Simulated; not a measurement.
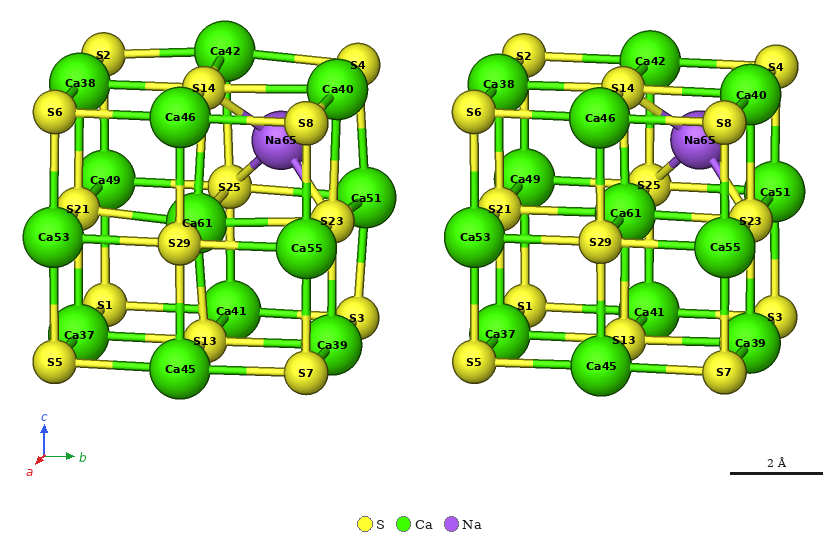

Two geometries of a defect cell of composition S$_{32}$Ca$_{32}$Na, drawn at one scale. One is the start of a relaxation, the other its converged end. The picture is a ball-and-stick view of the atoms within 5.0 Å of the atom that moves most (axes of the cell of the calculation (origin shifted)), seen slightly off an axis.

Method: DFT, PBEsol, PAW, plane waves. Set-up: plane-wave cutoff 420 eV; k-point mesh 1 × 1 × 1; mesh shifted by (0.25, 0.25, 0.25); collinear spin; atoms relaxed in a fixed cell; force threshold 0.03 eV/Å; at most 80 steps.

Q: Which one is relaxed?

A: The left one is the relaxed one. The atoms of the start lie slightly off their symmetric places, so part of the fall in energy undoes that. Over 4 geometry steps the energy falls by 1.581 eV per cell of the calculation. The largest force component goes from 1.5 to 0.0067 eV/Å. The atom that moves furthest is Ca61 (0.32 Å along [1 −1 −1]). Largest moves by element: Ca 0.32 Å, S 0.08 Å, Na 0.01 Å. The cell doesn't change. Among the contacts that change: Ca61–Na65 2.418 → 2.733 Å, Ca42–Na65 2.426 → 2.733 Å, Ca40–Na65 2.441 → 2.732 Å, S14–Ca42 2.779 → 3.020 Å. Bond angles that change, for instance: S25–Ca61–S29 179.3° → 171.4°, S13–Ca61–S21 88.6° → 96.6°, S14–Ca61–S23 92.0° → 84.4°. The run took 5.3 s on 1 × NVIDIA GB200 with 8 threads of Arm Neoverse-V2, peak memory 2 GiB.
